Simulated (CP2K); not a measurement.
# C9H12 (3-ethyltoluene) at MNDO

What is the vertical electron affinity of C9H12 (3-ethyltoluene) at MNDO? 

The calculation is run with CP2K 2026.2.

1 further run of the same task is left out (it didn't finish).

### 1 The structure to begin with

The species is C9H12 (21 atoms), meant as a singlet with charge 0. SMILES: `CCc1cccc(C)c1`. The shape is that of a GFN2-xTB optimisation. This is one conformer, not always the lowest.

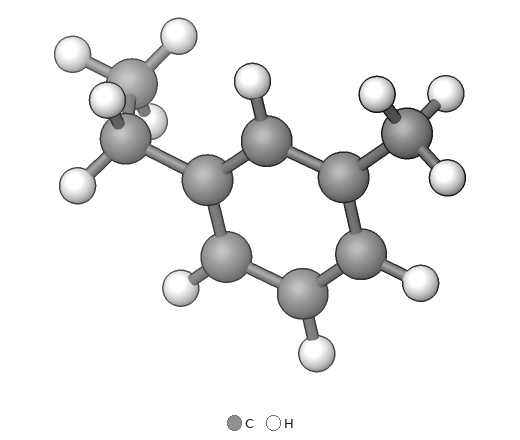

The structure, seen from a chosen angle (carbon grey, hydrogen white).

### 2 Energy and forces at MNDO

File qs.inp:

```
&GLOBAL
  PROJECT qs
  RUN_TYPE ENERGY_FORCE
  PRINT_LEVEL MEDIUM
&END GLOBAL

&FORCE_EVAL
  METHOD QS
  &DFT
    &QS
      METHOD MNDO
      EPS_DEFAULT 1.0E-10
      &SE
        &COULOMB
          CUTOFF [angstrom] 50
          RC_RANGE [angstrom] 0
        &END COULOMB
        &EXCHANGE
          CUTOFF [angstrom] 50
          RC_RANGE [angstrom] 0
        &END EXCHANGE
      &END SE
    &END QS
    &POISSON
      PERIODIC NONE
      POISSON_SOLVER ANALYTIC
    &END POISSON
    &SCF
      SCF_GUESS ATOMIC
      EPS_SCF 1.0E-06
      MAX_SCF 80
      ADDED_MOS 2
      &DIAGONALIZATION
        ALGORITHM STANDARD
      &END DIAGONALIZATION
      &MIXING
        METHOD DIRECT_P_MIXING
        ALPHA 0.4
      &END MIXING
    &END SCF
    ! extra output
    &PRINT
      &MOMENTS
        PERIODIC F
        REFERENCE COM
        MAX_MOMENT 1
      &END MOMENTS
      &MO ON
        ENERGIES T
        OCCUPATION_NUMBERS T
        NDIGITS 6
        &EACH
          QS_SCF 0
        &END EACH
        ADD_LAST NUMERIC
      &END MO
      &HIRSHFELD OFF
      &END HIRSHFELD
    &END PRINT
  &END DFT
  ! atoms, cell and kinds
  &SUBSYS
    ! vacuum box
    &CELL
      ABC 12.9 12.9 14.3
      PERIODIC NONE
    &END CELL
    &COORD
      UNIT bohr
      C      2.3362873    -2.6873039    -4.2356699
      C      3.3042995    -0.6317354    -2.4465528
      C      1.1639201     0.4640411    -0.9367939
      C     -0.2028432     2.5112004    -1.8454876
      C     -2.2150047     3.4668160    -0.4783842
      C     -2.8851583     2.3873477     1.8055766
      C     -1.5471944     0.3352752     2.7486066
      C     -2.2870977    -0.8708992     5.2033987
      C      0.4666301    -0.6033707     1.3551037
      H      0.9441261    -1.9076974    -5.5314740
      H      3.8856171    -3.4768882    -5.3316733
      H      1.4464909    -4.2018627    -3.1682770
      H      4.2139570     0.8552711    -3.5510599
      H      4.7134494    -1.4455649    -1.1773183
      H      0.3200818     3.3638259    -3.6261766
      H     -3.2648042     5.0656187    -1.1942502
      H     -4.4558986     3.1435972     2.8697192
      H     -3.6575649    -2.3730614     4.8641173
      H     -0.6536185    -1.7000543     6.1360541
      H     -3.1504002     0.5029695     6.4647531
      H      1.5247066    -2.1975247     2.0757697
    &END COORD
    &TOPOLOGY
      &CENTER_COORDINATES
      &END CENTER_COORDINATES
    &END TOPOLOGY
  &END SUBSYS
  &PRINT
    &FORCES ON
    &END FORCES
  &END PRINT
&END FORCE_EVAL
```

Run with:

```bash
$ OMP_NUM_THREADS=1 cp2k.psmp qs.inp > qs.out
```

The log of the run:

```text
CP2K| version string:                                       CP2K version 2026.2
[...]
 GLOBAL| Method name                                                        CP2K
[...]
 GLOBAL| Run type                                                   ENERGY_FORCE
[...]
                             - Atoms:                                         21
[...]
                             - Spherical basis functions:                     48
[...]
 Number of electrons:                                                         48
[...]
     1 P_Mix/Diag. 0.40E+00    0.0     0.69478099       -32.2343888239 -3.22E+01
[...]
    15 DIIS/Diag.  0.34E-07    0.0     0.00000009       -48.5413730518 -6.15E-12
  *** SCF run converged in    15 steps ***
  Core-core repulsion energy [eV]:                           5299.25824671328519
  Core Hamiltonian energy [eV]:                             -1994.93392830730863
  Two-electron integral energy [eV]:                        -9250.40450688828423
  Electronic energy [eV]:                                   -6620.13618175144984
  Total energy [eV]:                                        -1320.87793503816511
  Atomic reference energy [eV]:                              1321.18746323791356
  Heat of formation [kcal/mol]:                                 7.13789042115521
[...]
 SE_DIPOLE| Moment [Debye]          0.03278420       0.03080586       0.04860499
 SE_DIPOLE| Derivative [a.u.]       0.00000000       0.00000000       0.00000000
 ENERGY| Total FORCE_EVAL ( QS ) energy [hartree]            -48.541373051849348
 FORCES| Atomic forces [hartree/bohr]
 FORCES|   Atom     x               y               z               |f|
 FORCES|      1  5.82108676E-03  7.91813267E-03  6.42448684E-03   1.17412055E-02
 FORCES|      2 -1.23544964E-02 -6.86434809E-03 -4.13837053E-03   1.47268111E-02
 FORCES|      3  1.75047208E-02 -7.11638402E-03 -1.08523825E-02   2.17906489E-02
 FORCES|      4  3.83695657E-03  1.20149593E-02 -1.72040351E-02   2.13321425E-02
 FORCES|      5 -1.12423359E-02  1.75910534E-02 -7.46079211E-03   2.21697699E-02
 FORCES|      6 -1.65020544E-02  9.28746497E-03  9.55424347E-03   2.12098650E-02
 FORCES|      7 -7.08633466E-03 -1.04592256E-02  2.20767811E-02   2.54361122E-02
 FORCES|      8  1.63975091E-03  3.35434553E-03 -9.88484912E-03   1.05664875E-02
 FORCES|      9  1.17769746E-02 -1.59589553E-02  9.21613870E-03   2.18705875E-02
 FORCES|     10 -1.11744717E-02  4.05340034E-03 -1.32245953E-02   1.77816983E-02
 FORCES|     11  1.21703449E-02 -7.04706902E-03 -9.41628053E-03   1.69246807E-02
 FORCES|     12 -6.98523158E-03 -1.50152129E-02  6.44068863E-03   1.77688646E-02
 FORCES|     13  1.12437451E-02  1.07974583E-02 -7.60882549E-03   1.73465021E-02
[...]
```

Run time: 0.46 s. Hardware: 1 thread of Arm Neoverse N1, shared host; peak memory 0.14 GiB.

### 3 The doublet anion at the same level

File calc.inp:

```
&GLOBAL
  PROJECT_NAME calc
  RUN_TYPE ENERGY_FORCE
  PRINT_LEVEL MEDIUM
&END GLOBAL

&FORCE_EVAL
  METHOD QS
  &DFT
    CHARGE -1
    MULTIPLICITY 2
    UKS T
    # Quickstep
    &QS
      METHOD MNDO
      EPS_DEFAULT 1.0E-10
      &SE
        &COULOMB
          CUTOFF [angstrom] 50
          RC_RANGE [angstrom] 0
        &END COULOMB
        &EXCHANGE
          CUTOFF [angstrom] 50
          RC_RANGE [angstrom] 0
        &END EXCHANGE
      &END SE
    &END QS
    # no periodic images
    &POISSON
      PERIODIC NONE
      POISSON_SOLVER ANALYTIC
    &END POISSON
    # SCF settings
    &SCF
      SCF_GUESS ATOMIC
      EPS_SCF 1.0E-06
      MAX_SCF 100
      ADDED_MOS 2
      &DIAGONALIZATION
        ALGORITHM STANDARD
      &END DIAGONALIZATION
      &MIXING
        METHOD DIRECT_P_MIXING
        ALPHA 0.4
      &END MIXING
    &END SCF
    # extra output
    &PRINT
      &MOMENTS
        PERIODIC F
        REFERENCE COM
        MAX_MOMENT 1
      &END MOMENTS
      &MO ON
        ENERGIES T
        OCCUPATION_NUMBERS T
        NDIGITS 6
        &EACH
          QS_SCF 0
        &END EACH
        ADD_LAST NUMERIC
      &END MO
      &HIRSHFELD OFF
      &END HIRSHFELD
    &END PRINT
  &END DFT
  # structure
  &SUBSYS
    &CELL
      ABC [angstrom] 12.9 12.9 14.3
      PERIODIC NONE
    &END CELL
    &COORD
      UNIT bohr
      C      2.3362873    -2.6873039    -4.2356699
      C      3.3042995    -0.6317354    -2.4465528
      C      1.1639201     0.4640411    -0.9367939
      C     -0.2028432     2.5112004    -1.8454876
      C     -2.2150047     3.4668160    -0.4783842
      C     -2.8851583     2.3873477     1.8055766
      C     -1.5471944     0.3352752     2.7486066
      C     -2.2870977    -0.8708992     5.2033987
      C      0.4666301    -0.6033707     1.3551037
      H      0.9441261    -1.9076974    -5.5314740
      H      3.8856171    -3.4768882    -5.3316733
      H      1.4464909    -4.2018627    -3.1682770
      H      4.2139570     0.8552711    -3.5510599
      H      4.7134494    -1.4455649    -1.1773183
      H      0.3200818     3.3638259    -3.6261766
      H     -3.2648042     5.0656187    -1.1942502
      H     -4.4558986     3.1435972     2.8697192
      H     -3.6575649    -2.3730614     4.8641173
      H     -0.6536185    -1.7000543     6.1360541
      H     -3.1504002     0.5029695     6.4647531
      H      1.5247066    -2.1975247     2.0757697
    &END COORD
    &TOPOLOGY
      &CENTER_COORDINATES
      &END CENTER_COORDINATES
    &END TOPOLOGY
  &END SUBSYS
  # extra output
  &PRINT
    &FORCES ON
    &END FORCES
  &END PRINT
&END FORCE_EVAL
```

Run with:

```bash
$ OMP_NUM_THREADS=1 cp2k.psmp -i calc.inp > calc.out 2>&1
```

The log of the run:

```text
CP2K| version string:                                       CP2K version 2026.2
[...]
 GLOBAL| Method name                                                        CP2K
[...]
 GLOBAL| Run type                                                   ENERGY_FORCE
[...]
                             - Atoms:                                         21
[...]
                             - Spherical basis functions:                     48
[...]
 Number of electrons:                                                         25
[...]
     1 P_Mix/Diag. 0.40E+00    0.0     0.34985350       -32.4221683907 -3.24E+01
[...]
    38 DIIS/Diag.  0.38E-06    0.0     0.00000066       -48.5519187510 -2.26E-11
  *** SCF run converged in    38 steps ***
  Core-core repulsion energy [eV]:                           5299.25824671328519
  Core Hamiltonian energy [eV]:                             -2015.81600997803753
  Two-electron integral energy [eV]:                        -9209.21426967942898
  Electronic energy [eV]:                                   -6620.42314481775247
  Total energy [eV]:                                        -1321.16489810446683
  Atomic reference energy [eV]:                              1321.18746323791356
  Heat of formation [kcal/mol]:                                 0.52036438041087
[...]
 SE_DIPOLE| Moment [Debye]         -1.32042009       1.78655204       0.90008902
 SE_DIPOLE| Derivative [a.u.]       0.00000000       0.00000000       0.00000000
 ENERGY| Total FORCE_EVAL ( QS ) energy [hartree]            -48.551918750957981
 FORCES| Atomic forces [hartree/bohr]
 FORCES|   Atom     x               y               z               |f|
 FORCES|      1  6.12575933E-03  9.91053666E-03  7.92486732E-03   1.40906773E-02
 FORCES|      2 -2.24045011E-02 -2.28045965E-03  1.51857060E-03   2.25714027E-02
 FORCES|      3  4.02447572E-02 -3.75313004E-02  1.21485382E-03   5.50428457E-02
 FORCES|      4 -1.43868651E-02  3.88225182E-02 -2.93576810E-02   5.07547362E-02
 FORCES|      5 -8.00800718E-03  1.21848591E-02 -5.01357730E-03   1.54186552E-02
 FORCES|      6 -3.40657771E-02  3.63135602E-02 -3.31537219E-03   4.99013378E-02
 FORCES|      7  1.18862685E-02 -4.15678413E-02  4.00930975E-02   5.89629144E-02
 FORCES|      8  5.25978545E-03  1.06283545E-02 -2.33830444E-02   2.62182003E-02
 FORCES|      9  6.23766332E-03 -7.68208183E-03  5.39671757E-03   1.12715299E-02
 FORCES|     10 -1.08543697E-02  3.63688089E-03 -1.34623858E-02   1.76714480E-02
 FORCES|     11  1.31529950E-02 -9.02729289E-03 -1.14707255E-02   1.96486854E-02
 FORCES|     12 -6.74447986E-03 -1.54195174E-02  6.00588550E-03   1.78695324E-02
 FORCES|     13  1.26420232E-02  1.05380709E-02 -9.02217914E-03   1.87688946E-02
[...]
```

Wall time 0.66 s (1 thread of Arm Neoverse N1, shared host); peak memory 0.14 GiB.

### 4 What came out

At MNDO:

| quantity | value |
| --- | --- |
| singlet C9H12: total energy | -48.54137 Eh |
| singlet C9H12: dipole moment | 0.07 D |
| singlet C9H12: HOMO energy | -9.37 eV |
| singlet C9H12: LUMO energy | 0.27 eV |
| singlet C9H12: HOMO–LUMO gap | 9.64 eV |
| singlet C9H12: heat of formation at this unrelaxed shape | 7.1 kcal/mol |
| singlet C9H12: largest force on an atom | 1.308 eV/Å |
| doublet anion: total energy | -48.55192 Eh |
| doublet anion: HOMO energy (highest over α and β) | -0.85 eV |
| doublet anion: LUMO energy (lowest over α and β) | 5.90 eV |
| doublet anion: heat of formation at this unrelaxed shape | 0.5 kcal/mol |
| doublet anion: largest force on an atom | 3.032 eV/Å |
| vertical electron affinity (to the doublet anion) | 0.287 eV |

What this shows: At fixed nuclei the extra electron is bound by 0.29 eV (27.7 kJ/mol). The largest force (singlet C9H12) is 1.31 eV/Å: the shape isn't a stationary point for this species at this level. A minimal valence basis can't be trusted even for the sign of an electron affinity.
